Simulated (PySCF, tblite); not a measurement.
# Si4H10: changes of charge, electronic excitations, EPR parameters, part 2 of 4

tblite 0.8.0 and PySCF 2.14.0. Atoms count from 0. The steps go on from the part before.

## 9. Optimising the geometry at PBE0-D3(BJ)/ma-def2-SVP

This step treats Si₄H₁₀+ (doublet).

The job: settings as JSON, then the geometry in Å.

```
{"job": {"xc": "PBE0", "basis": "ma-def2-SVP", "d3": "d3bj", "grid": 1, "kind": "geom"}, "charge": 1, "multiplicity": 2}
Si     2.949610    -0.184817     0.098370
Si     0.704349    -0.974951     0.220751
Si    -0.704593     0.973054    -0.234951
Si    -2.950050     0.185466    -0.109544
H      3.081515     0.855987     1.115203
H      3.132183     0.348243    -1.249547
H      3.815747    -1.329770     0.362373
H      0.294168    -1.998288    -0.744948
H      0.244443    -1.507495     1.506925
H     -0.246303     1.503709    -1.522308
H     -0.291030     1.998121     0.727921
H     -3.085985    -0.854667    -1.126681
H     -3.815223     1.331961    -0.370782
H     -3.131926    -0.348483     1.238383
```

Output:

```text
step   0  E = -1162.77888243  max force = 0.013822
step   1  E = -1162.78814887  max force = 0.010838
step   2  E = -1162.79359205  max force = 0.002536
step   3  E = -1162.79395345  max force = 0.001350
step   4  E = -1162.79401041  max force = 0.000415
step   5  E = -1162.79401031  max force = 0.000221
optimisation converged
```

Wall time 68 s (1 thread of Arm Neoverse V1, shared host); peak memory 0.54 GiB.

Step by step:

```csv
step,energy from step 0 (eV),largest force component (eV/Å)
0,0.0000,0.7108
1,-0.2522,0.5573
2,-0.4003,0.1304
3,-0.4101,0.0694
4,-0.4117,0.0213
5,-0.4117,0.0114
```

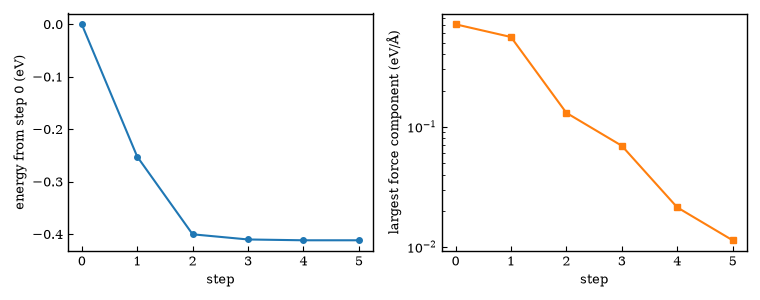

Energy and largest force along the relaxation.

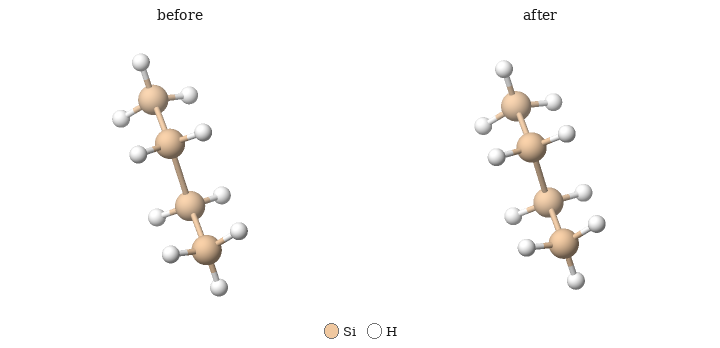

The geometry before (left) and after (right).

Distances of close pairs at the start and the end, largest changes first:

```csv
bond,before (Å),after (Å),change (Å)
Si1–Si2,2.447,2.395,-0.052
Si2–Si3,2.383,2.420,+0.037
Si0–Si1,2.383,2.420,+0.037
Si0–H6,1.460,1.494,+0.034
Si3–H12,1.460,1.494,+0.034
Si0–H5,1.461,1.485,+0.024
Si0–H4,1.461,1.484,+0.023
Si3–H11,1.461,1.484,+0.023
```

The end geometry stands in the next job.

```csv
at the end point,value
point group (found at 0.08 Å tolerance),C2h
"rotational constants (GHz, main isotopes)","5.517, 0.996, 0.880"
⟨S²⟩,0.756
```

## 10. Single point (Si₄H₁₀): wB97X-D3(BJ)/ma-def2-TZVP

Geometry: PBE0-D3(BJ)/ma-def2-SVP, that of another charge or spin state.

The job: settings as JSON, then the geometry in Å.

```
{"job": {"kind": "sp", "xc": "wB97X", "basis": "ma-def2-TZVP", "d3": "d3bj", "grid": 2}, "charge": 0, "multiplicity": 1}
Si     2.724266    -0.103175     0.097076
Si     0.504715    -1.056756     0.243438
Si    -0.505245     1.056248    -0.257246
Si    -2.724828     0.103009    -0.108899
H      2.822642     0.936301     1.152255
H      2.885375     0.420224    -1.282725
H      3.530272    -1.329625     0.377049
H      0.200422    -2.049614    -0.821005
H      0.134865    -1.513500     1.609281
H     -0.136012     1.512317    -1.623475
H     -0.200382     2.049595     0.806583
H     -2.824429    -0.936193    -1.164240
H     -3.530849     1.329707    -0.387742
H     -2.884711    -0.420675     1.270933
```

Output:

```text
coarse grid: 12696 points
cycle   1  E = -1164.0777303230  dE = -5.157e-01  |g| = 2.420e-01  |ddm| = 2.591e+00
cycle   2  E = -1164.1003332637  dE = -2.260e-02  |g| = 8.987e-02  |ddm| = 2.985e-01
cycle   3  E = -1164.1023575367  dE = -2.024e-03  |g| = 2.714e-02  |ddm| = 9.702e-02
cycle   4  E = -1164.1026898144  dE = -3.323e-04  |g| = 3.694e-03  |ddm| = 4.590e-02
cycle   5  E = -1164.1026989220  dE = -9.108e-06  |g| = 1.071e-03  |ddm| = 7.661e-03
final grid: 101424 points
cycle   6  E = -1164.1033504033  dE = -1.383e-05  |g| = 1.815e-03  |ddm| = 1.049e-02
cycle   7  E = -1164.1033508717  dE = -4.684e-07  |g| = 5.480e-04  |ddm| = 2.225e-03
cycle   8  E = -1164.1033509309  dE = -5.927e-08  |g| = 1.190e-04  |ddm| = 5.335e-04
cycle   9  E = -1164.1033509420  dE = -1.106e-08  |g| = 3.946e-05  |ddm| = 3.404e-04
cycle  10  E = -1164.1033509432  dE = -1.148e-09  |g| = 1.143e-05  |ddm| = 1.018e-04
converged SCF energy = -1164.1033509432
```

It took 13 s on 1 thread of Arm Neoverse V1, shared host; peak memory 0.78 GiB.

## 11. Single point (Si₄H₁₀+ (doublet)): wB97X-D3(BJ)/ma-def2-TZVP

Geometry: PBE0-D3(BJ)/ma-def2-SVP.

Settings changed since step 10:

```diff
@@ -1,2 +1,2 @@
-{"job": {"kind": "sp", "xc": "wB97X", "basis": "ma-def2-TZVP", "d3": "d3bj", "grid": 2}, "charge": 0, "multiplicity": 1}
+{"job": {"kind": "sp", "xc": "wB97X", "basis": "ma-def2-TZVP", "d3": "d3bj", "grid": 2}, "charge": 1, "multiplicity": 2}
 Si     2.724266    -0.103175     0.097076
```

Output:

```text
final grid: 101424 points
cycle   1  E = -1163.7995012695  dE = -2.603e-02  |g| = 9.439e-02  |ddm| = 3.310e-01
cycle   2  E = -1163.8039461267  dE = -4.445e-03  |g| = 5.280e-02  |ddm| = 1.380e-01
cycle   3  E = -1163.8053745363  dE = -1.428e-03  |g| = 5.870e-03  |ddm| = 4.361e-02
cycle   4  E = -1163.8054479571  dE = -7.342e-05  |g| = 2.676e-03  |ddm| = 1.081e-02
cycle   5  E = -1163.8054680207  dE = -2.006e-05  |g| = 8.756e-04  |ddm| = 6.484e-03
cycle   6  E = -1163.8054707710  dE = -2.750e-06  |g| = 4.769e-04  |ddm| = 1.898e-03
cycle   7  E = -1163.8054720153  dE = -1.244e-06  |g| = 1.825e-04  |ddm| = 1.698e-03
cycle   8  E = -1163.8054722391  dE = -2.237e-07  |g| = 4.788e-05  |ddm| = 8.578e-04
cycle   9  E = -1163.8054722511  dE = -1.202e-08  |g| = 1.448e-05  |ddm| = 1.893e-04
cycle  10  E = -1163.8054722519  dE = -8.031e-10  |g| = 5.041e-06  |ddm| = 4.147e-05
converged SCF energy = -1163.8054722519
```

Wall time 25 s (1 thread of Arm Neoverse V1, shared host); peak memory 0.83 GiB.

## 12. Single point (Si4H10): wB97X-D3(BJ)/ma-def2-TZVP in acetonitrile

Geometry: PBE0-D3(BJ)/ma-def2-SVP.

The job: settings as JSON, then the geometry in Å.

```
{"job": {"kind": "sp", "xc": "wB97X", "basis": "ma-def2-TZVP", "d3": "d3bj", "grid": 2, "solvent": "acetonitrile"}, "charge": 0, "multiplicity": 1}
Si     2.949386    -0.239871     0.115245
Si     0.705523    -0.912328     0.211607
Si    -0.705674     0.911623    -0.219084
Si    -2.949725     0.240042    -0.120822
H      3.194724     0.830614     1.130023
H      3.246839     0.311205    -1.242610
H      3.874582    -1.383153     0.385643
H      0.448161    -1.986009    -0.800426
H      0.395934    -1.466245     1.568293
H     -0.396810     1.464868    -1.576207
H     -0.447351     1.985699     0.792292
H     -3.196664    -0.829882    -1.135802
H     -3.874619     1.383912    -0.389762
H     -3.246044    -0.311460     1.237107
```

Output:

```text
final grid: 101424 points
cycle   1  E = -1164.1328504655  dE = -3.342e-05  |g| = 2.673e-03  |ddm| = 2.192e-02
cycle   2  E = -1164.1328536013  dE = -3.136e-06  |g| = 1.051e-03  |ddm| = 8.537e-03
cycle   3  E = -1164.1328540416  dE = -4.403e-07  |g| = 3.343e-04  |ddm| = 1.753e-03
cycle   4  E = -1164.1328541275  dE = -8.597e-08  |g| = 8.651e-05  |ddm| = 1.273e-03
cycle   5  E = -1164.1328541348  dE = -7.205e-09  |g| = 1.933e-05  |ddm| = 3.543e-04
converged SCF energy = -1164.1328541348
```

It took 11 s on 1 thread of Arm Neoverse V1, shared host; peak memory 0.85 GiB.

## 13. Single point (Si4H10+ (doublet)): wB97X-D3(BJ)/ma-def2-TZVP in acetonitrile

Geometry: PBE0-D3(BJ)/ma-def2-SVP.

The job: settings as JSON, then the geometry in Å.

```
{"job": {"kind": "sp", "xc": "wB97X", "basis": "ma-def2-TZVP", "d3": "d3bj", "grid": 2, "solvent": "acetonitrile"}, "charge": 1, "multiplicity": 2}
Si     2.724266    -0.103175     0.097076
Si     0.504715    -1.056756     0.243438
Si    -0.505245     1.056248    -0.257246
Si    -2.724828     0.103009    -0.108899
H      2.822642     0.936301     1.152255
H      2.885375     0.420224    -1.282725
H      3.530272    -1.329625     0.377049
H      0.200422    -2.049614    -0.821005
H      0.134865    -1.513500     1.609281
H     -0.136012     1.512317    -1.623475
H     -0.200382     2.049595     0.806583
H     -2.824429    -0.936193    -1.164240
H     -3.530849     1.329707    -0.387742
H     -2.884711    -0.420675     1.270933
```

Output:

```text
final grid: 101424 points
cycle   1  E = -1163.8788750843  dE = -4.650e-04  |g| = 6.930e-03  |ddm| = 5.739e-02
cycle   2  E = -1163.8789224193  dE = -4.734e-05  |g| = 2.765e-03  |ddm| = 1.948e-02
cycle   3  E = -1163.8789305609  dE = -8.142e-06  |g| = 1.091e-03  |ddm| = 4.377e-03
cycle   4  E = -1163.8789331325  dE = -2.572e-06  |g| = 3.835e-04  |ddm| = 3.311e-03
cycle   5  E = -1163.8789336585  dE = -5.261e-07  |g| = 1.777e-04  |ddm| = 1.124e-03
cycle   6  E = -1163.8789338345  dE = -1.760e-07  |g| = 7.175e-05  |ddm| = 6.658e-04
cycle   7  E = -1163.8789338632  dE = -2.874e-08  |g| = 3.096e-05  |ddm| = 2.427e-04
cycle   8  E = -1163.8789338689  dE = -5.685e-09  |g| = 1.003e-05  |ddm| = 1.336e-04
converged SCF energy = -1163.8789338689
```

It took 22 s on 1 thread of Arm Neoverse V1, shared host; peak memory 0.85 GiB.

## 14. Single point (Si₄H₁₀− (doublet)): wB97X-D3(BJ)/ma-def2-TZVP

Geometry: PBE0-D3(BJ)/ma-def2-SVP, that of another charge or spin state.

The job: settings as JSON, then the geometry in Å.

```
{"job": {"kind": "sp", "xc": "wB97X", "basis": "ma-def2-TZVP", "d3": "d3bj", "grid": 2}, "charge": -1, "multiplicity": 2}
Si     2.949386    -0.239871     0.115245
Si     0.705523    -0.912328     0.211607
Si    -0.705674     0.911623    -0.219084
Si    -2.949725     0.240042    -0.120822
H      3.194724     0.830614     1.130023
H      3.246839     0.311205    -1.242610
H      3.874582    -1.383153     0.385643
H      0.448161    -1.986009    -0.800426
H      0.395934    -1.466245     1.568293
H     -0.396810     1.464868    -1.576207
H     -0.447351     1.985699     0.792292
H     -3.196664    -0.829882    -1.135802
H     -3.874619     1.383912    -0.389762
H     -3.246044    -0.311460     1.237107
```

Output:

```text
final grid: 101424 points
cycle   1  E = -1164.1055501145  dE = -1.202e-03  |g| = 1.629e-02  |ddm| = 8.571e+00
cycle   2  E = -1164.1057172773  dE = -1.672e-04  |g| = 9.036e-03  |ddm| = 2.438e+00
cycle   3  E = -1164.1057728292  dE = -5.555e-05  |g| = 1.263e-03  |ddm| = 1.448e+00
cycle   4  E = -1164.1057861186  dE = -1.329e-05  |g| = 8.277e-04  |ddm| = 1.491e+00
cycle   5  E = -1164.1057937081  dE = -7.590e-06  |g| = 5.740e-04  |ddm| = 1.048e+00
cycle   6  E = -1164.1058007523  dE = -7.044e-06  |g| = 3.610e-04  |ddm| = 1.249e+00
cycle   7  E = -1164.1058052769  dE = -4.525e-06  |g| = 1.858e-04  |ddm| = 1.313e+00
cycle   8  E = -1164.1058067574  dE = -1.481e-06  |g| = 1.102e-04  |ddm| = 7.748e-01
cycle   9  E = -1164.1058073012  dE = -5.438e-07  |g| = 6.926e-05  |ddm| = 4.484e-01
cycle  10  E = -1164.1058075457  dE = -2.444e-07  |g| = 4.230e-05  |ddm| = 3.384e-01
cycle  11  E = -1164.1058076177  dE = -7.197e-08  |g| = 2.435e-05  |ddm| = 1.644e-01
cycle  12  E = -1164.1058076412  dE = -2.353e-08  |g| = 1.237e-05  |ddm| = 7.125e-02
cycle  13  E = -1164.1058076462  dE = -5.040e-09  |g| = 6.051e-06  |ddm| = 2.834e-02
converged SCF energy = -1164.1058076462
```

It took 30 s on 1 thread of Arm Neoverse V1, shared host; peak memory 0.83 GiB.

## 15. Relaxing the molecule with GFN2-xTB

This step treats Si₄H₁₀− (doublet).

The job: settings as JSON, then the geometry in Å.

```
{"job": {"kind": "relax", "xc": "GFN2-xTB", "basis": "xTB"}, "charge": -1, "multiplicity": 2}
Si     2.965600    -0.246000     0.110000
Si     0.694800    -0.903700     0.188600
Si    -0.688200     0.904000    -0.215900
Si    -2.952200     0.254700    -0.141400
H      3.191500     0.826800     1.141400
H      3.235800     0.309500    -1.251400
H      3.875000    -1.377300     0.374600
H      0.459600    -1.977000    -0.795400
H      0.404900    -1.473100     1.567100
H     -0.406200     1.462200    -1.570900
H     -0.454300     1.981700     0.785400
H     -3.205100    -0.836600    -1.135900
H     -3.885800     1.386300    -0.373200
H     -3.238600    -0.313400     1.228200
```

Output:

```text
step      E/eV     max force
  0    -328.92827    1.637
  1    -329.04977    1.285
  2    -328.74770    4.630
  3    -329.26073    0.522
  4    -329.30524    0.483
  5    -329.37258    0.777
  6    -329.42099    0.911
  7    -329.51124    0.664
  8    -329.54811    0.547
  9    -329.64637    0.820
 10    -329.70339    0.798
 11    -329.75859    0.498
 12    -329.78991    0.479
 13    -329.82702    0.439
 14    -329.85798    0.615
 15    -329.88887    0.671
 16    -329.91933    0.562
 17    -329.93844    0.452
 18    -329.94821    0.338
 19    -329.95570    0.288
 20    -329.96061    0.216
 21    -329.96529    0.218
 22    -329.97176    0.255
 23    -329.98072    0.322
 24    -329.99178    0.321
 25    -330.00176    0.200
 26    -330.00810    0.200
 27    -330.01208    0.192
 28    -330.01818    0.255
 29    -330.02885    0.327
 30    -330.04324    0.330
 31    -330.05599    0.323
 32    -330.06372    0.227
 33    -330.06729    0.117
 34    -330.06888    0.103
 35    -330.07048    0.120
 36    -330.07196    0.153
 37    -330.07337    0.133
 38    -330.07443    0.075
 39    -330.07497    0.044
 40    -330.07516    0.035
 41    -330.07527    0.028
 42    -330.07537    0.025
 43    -330.07546    0.026
 44    -330.07552    0.018
 45    -330.07556    0.016
 46    -330.07558    0.014
 47    -330.07560    0.014
 48    -330.07561    0.009
```

Step by step: (not every step is listed) (the energy doesn't fall at every step)

```csv
step,energy from step 0 (eV),largest force (eV/Å)
0,0.0000,1.6372
1,-0.1215,1.2851
2,0.1806,4.6305
3,-0.3325,0.5219
4,-0.3770,0.4827
5,-0.4443,0.7771
6,-0.4927,0.9114
7,-0.5830,0.6642
8,-0.6198,0.5469
11,-0.8303,0.4983
14,-0.9297,0.6148
17,-1.0102,0.4517
20,-1.0323,0.2165
23,-1.0525,0.3217
26,-1.0798,0.1997
29,-1.1006,0.3273
32,-1.1354,0.2268
35,-1.1422,0.1199
38,-1.1462,0.0753
41,-1.1470,0.0277
43,-1.1472,0.0257
44,-1.1472,0.0181
45,-1.1473,0.0164
46,-1.1473,0.0137
47,-1.1473,0.0145
48,-1.1473,0.0092
```

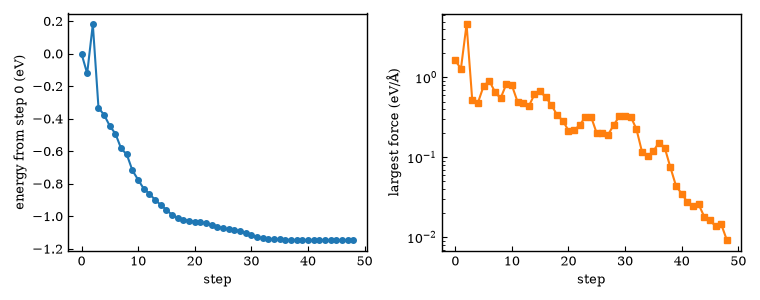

Energy and largest force along the relaxation.

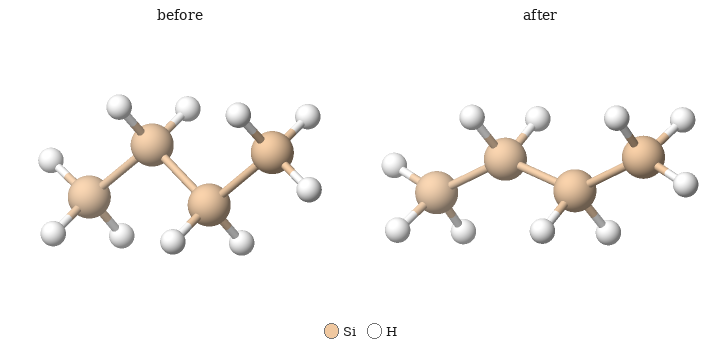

The geometry before (left) and after (right).

Close pairs (by a distance rule), those that changed most:

```csv
bond,before (Å),after (Å),change (Å)
Si1–Si2,2.312,2.364,+0.052
Si0–Si1,2.365,2.321,-0.045
Si2–Si3,2.356,2.320,-0.036
Si1–H7,1.475,1.507,+0.032
Si3–H13,1.510,1.486,-0.024
Si0–H6,1.475,1.498,+0.022
Si0–H4,1.505,1.486,-0.020
Si2–H10,1.490,1.507,+0.017
```

The end geometry stands in the next job.

## 16. Infrared spectrum with GFN2-xTB

The job: settings as JSON, then the geometry in Å.

```
{"job": {"kind": "ir", "xc": "GFN2-xTB", "basis": "xTB"}, "charge": -1, "multiplicity": 2}
Si     3.294067    -0.447280     0.166174
Si     0.981376    -0.637917     0.158100
Si    -0.981979     0.636500    -0.173484
Si    -3.294808     0.448912    -0.176829
H      3.695014     0.605729     1.134348
H      3.726769     0.107954    -1.142644
H      4.423879    -1.404371     0.389846
H      0.780944    -1.808434    -0.769833
H      0.721273    -1.314669     1.479432
H     -0.724639     1.314155    -1.494848
H     -0.776442     1.805370     0.754985
H     -3.695422    -0.601645    -1.147724
H     -4.426793     1.404272    -0.396711
H     -3.726332    -0.110508     1.130352
```

Output:

```text
mode    cm-1     km/mol
  1      39.2      0.63
  2      61.4      3.98
  3      76.1      0.15
  4     103.7      0.00
  5     122.0      0.00
  6     235.6     27.19
  7     262.5      0.01
  8     288.2      0.00
  9     346.1    172.33
 10     397.3     40.58
 11     429.6     27.91
 12     442.6      0.01
 13     447.0      0.01
 14     452.7      0.00
 15     683.6    454.56
 16     686.5    817.25
 17     726.5      0.17
 18     773.3      0.00
 19     819.1      0.68
 20     821.9    423.77
 21     844.8      5.43
 22     845.4   1007.41
 23     872.3   1088.84
 24     887.8      0.21
 25     928.3      8.80
 26     929.8    186.62
 27    1789.8      1.17
 28    1807.2   1164.56
 29    1808.9     87.75
 30    1827.2    670.61
 31    1888.3   1855.25
 32    1895.4      0.13
 33    2007.2     83.70
 34    2009.5   1285.48
 35    2024.3    813.15
 36    2030.0      4.99
ZPE 195.057  H(298)-E 225.891  G(298)-E 103.143 kJ/mol  S 411.70 J/(mol K)
```

The strongest bands and the atoms that carry them (share of the mass-weighted mode):

```csv
cm⁻¹,km/mol,atoms
686,817.2,"H7 42 %, H10 40 %"
845,1007.4,"H8 20 %, H7 20 %, H9 14 %, H10 14 %"
872,1088.8,"H4 12 %, H11 12 %, H5 11 %, H13 11 %"
1807,1164.6,"H9 39 %, H7 33 %, H8 12 %, H10 11 %"
1827,670.6,"H10 29 %, H7 24 %, H9 23 %, H8 21 %"
1888,1855.2,"H6 46 %, H12 46 %"
2010,1285.5,"H13 41 %, H11 29 %, H5 16 %"
2024,813.1,"H4 34 %, H11 24 %, H5 20 %, H13 16 %"
```

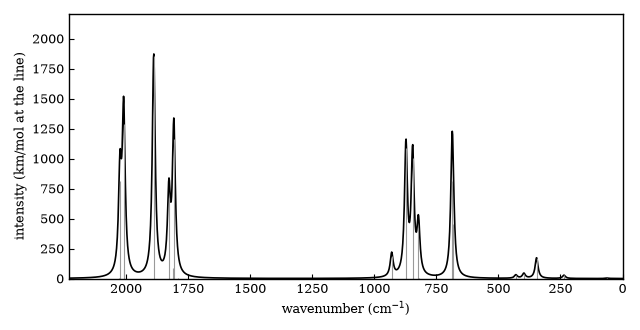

The infrared spectrum from these modes, unscaled. Lines are broadened to a width of 14 cm⁻¹ (Lorentzian).

## 17. Optimising the geometry at PBE0-D3(BJ)/ma-def2-SVP

This step treats Si₄H₁₀− (doublet).

Settings changed since step 16:

```diff
@@ -1,2 +1,2 @@
-{"job": {"kind": "ir", "xc": "GFN2-xTB", "basis": "xTB"}, "charge": -1, "multiplicity": 2}
+{"job": {"xc": "PBE0", "basis": "ma-def2-SVP", "d3": "d3bj", "grid": 1, "kind": "geom"}, "charge": -1, "multiplicity": 2}
 Si     3.294067    -0.447280     0.166174
```

Output:

```text
step   0  E = -1163.11023898  max force = 0.019121
step   1  E = -1163.12037610  max force = 0.002766
step   2  E = -1163.12051927  max force = 0.000793
step   3  E = -1163.12052898  max force = 0.000131
optimisation converged
```

It took 45 s on 1 thread of Arm Neoverse V1, shared host; peak memory 0.55 GiB.

The steps of the relaxation:

```csv
step,energy from step 0 (eV),largest force component (eV/Å)
0,0.0000,0.9832
1,-0.2758,0.1422
2,-0.2797,0.0408
3,-0.2800,0.0067
```

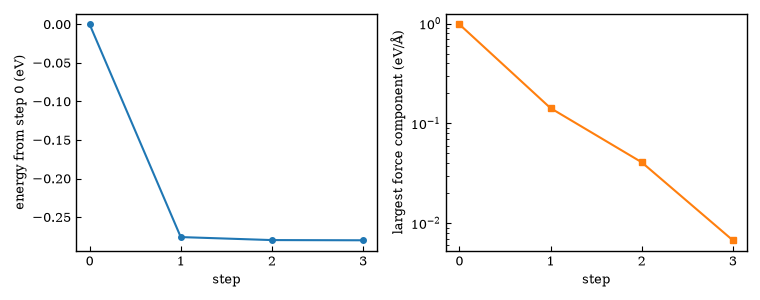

Energy and force, step by step.

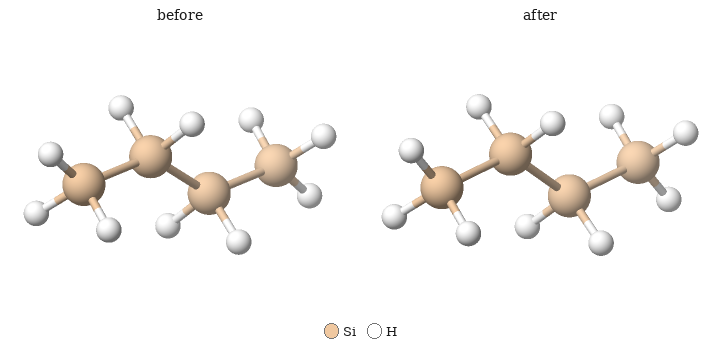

The geometry before (left) and after (right).

Distances of close pairs at the start and the end, largest changes first:

```csv
bond,before (Å),after (Å),change (Å)
Si1–Si2,2.364,2.458,+0.094
Si2–Si3,2.320,2.407,+0.087
Si0–Si1,2.321,2.407,+0.087
Si3–H12,1.497,1.525,+0.028
Si0–H6,1.498,1.525,+0.028
Si3–H11,1.486,1.509,+0.023
Si0–H4,1.486,1.509,+0.023
Si3–H13,1.486,1.509,+0.023
```

The final coordinates are the input of the step that follows.

```csv
at the end point,value
point group (found at 0.08 Å tolerance),C2h
"rotational constants (GHz, main isotopes)","11.489, 0.610, 0.595"
⟨S²⟩,0.758
```

(Continued in part 3 of 4.)
